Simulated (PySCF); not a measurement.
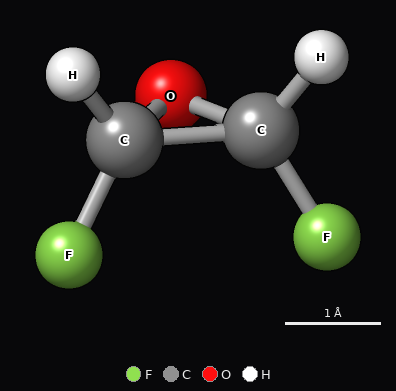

Fig. 1: The input geometry (ball-and-stick view, seen at a tilt). Bond lengths as drawn: C–C 1.47 Å, C–F 1.34 Å, C–H 1.09 Å and C–O 1.38 Å.

# Run report: C₂H₂F₂O, NMR shielding calculation

- system: C₂H₂F₂O
- method: GIAO revPBE/pcSseg-1 NMR shielding, non-relativistic, gas phase (PySCF 2.14.0)

The geometry comes from this level: GFN2-xTB. It belongs to a series of runs on one base structure; here: revPBE/pcSseg-1; aux def2-universal-jkfit.

The program's output:
```
final grid: 67576 points
cycle   1  E = -352.0336262738  dE =  8.822e-01  |g| = 8.153e-01  |ddm| = 2.347e+00
cycle   2  E = -351.6863145286  dE =  3.473e-01  |g| = 1.640e+00  |ddm| = 1.510e+00
cycle   3  E = -352.1346983210  dE = -4.484e-01  |g| = 1.543e-01  |ddm| = 1.070e+00
cycle   4  E = -352.1375260479  dE = -2.828e-03  |g| = 9.967e-02  |ddm| = 1.529e-01
cycle   5  E = -352.1390244562  dE = -1.498e-03  |g| = 1.804e-02  |ddm| = 7.018e-02
cycle   6  E = -352.1390877413  dE = -6.329e-05  |g| = 4.495e-03  |ddm| = 1.585e-02
cycle   7  E = -352.1390917709  dE = -4.030e-06  |g| = 5.101e-04  |ddm| = 3.361e-03
cycle   8  E = -352.1390918222  dE = -5.129e-08  |g| = 6.973e-05  |ddm| = 5.184e-04
cycle   9  E = -352.1390918231  dE = -9.625e-10  |g| = 9.704e-06  |ddm| = 6.161e-05
converged SCF energy = -352.1390918231

GIAO shielding tensors (ppm)
atom      isotropic    diamagn.    paramagn.     s11        s22        s33       span
  0 F      348.281     470.742    -122.461    251.676    375.631    417.537    165.861
  1 C       92.015     245.187    -153.172     35.616     79.210    161.219    125.603
  2 O      208.556     396.402    -187.846     86.285    159.336    380.046    293.761
  3 C       92.011     245.185    -153.174     35.617     79.205    161.209    125.593
  4 F      348.263     470.743    -122.480    251.653    375.614    417.523    165.870
  5 H       26.563      28.709      -2.147     21.088     26.244     32.355     11.266
  6 H       26.562      28.708      -2.146     21.089     26.244     32.355     11.266
```

This output came from the following input.

Input:
```
{"job": {"kind": "nmr", "xc": "revPBE", "basis": "pcSseg-1", "pop": true, "scf": {"aux": "def2-universal-jkfit"}}, "charge": 0, "multiplicity": 1}
F      1.443817     0.444498    -0.932187
C      0.719186     0.076108     0.138075
O      0.092900    -1.150929     0.068189
C     -0.734284    -0.049031     0.003560
F     -1.303606     0.208012    -1.186479
H      1.215817     0.351955     1.063309
H     -1.430497     0.124291     0.818455
```

The first line tells a small driver script what to run in PySCF; the rest is the geometry in Å.

Run as:
```bash
OMP_NUM_THREADS=1 python <driver script> task.json out
```

Results in brief:

| quantity | value |
| --- | --- |
| outcome | converged |
| total energy | −352.139092 hartree |
| HOMO | −7.09 eV |
| LUMO | 0.83 eV |
| dipole moment | 2.51 D |
| isotropic shielding, F | 348.3 ppm |
| isotropic shielding, C | 92.0 ppm |
| isotropic shielding, O | 208.6 ppm |
| isotropic shielding, H | 26.6 ppm |
| hardware | 1 CPU thread, shared host |
| wall time | 5.5 s |
| peak memory | 0.38 GiB |

Remarks:

Settings chosen away from the usual ones: revPBE/pcSseg-1; aux def2-universal-jkfit.

Hardware: one thread of Arm Neoverse V1. The machine was shared with other jobs.
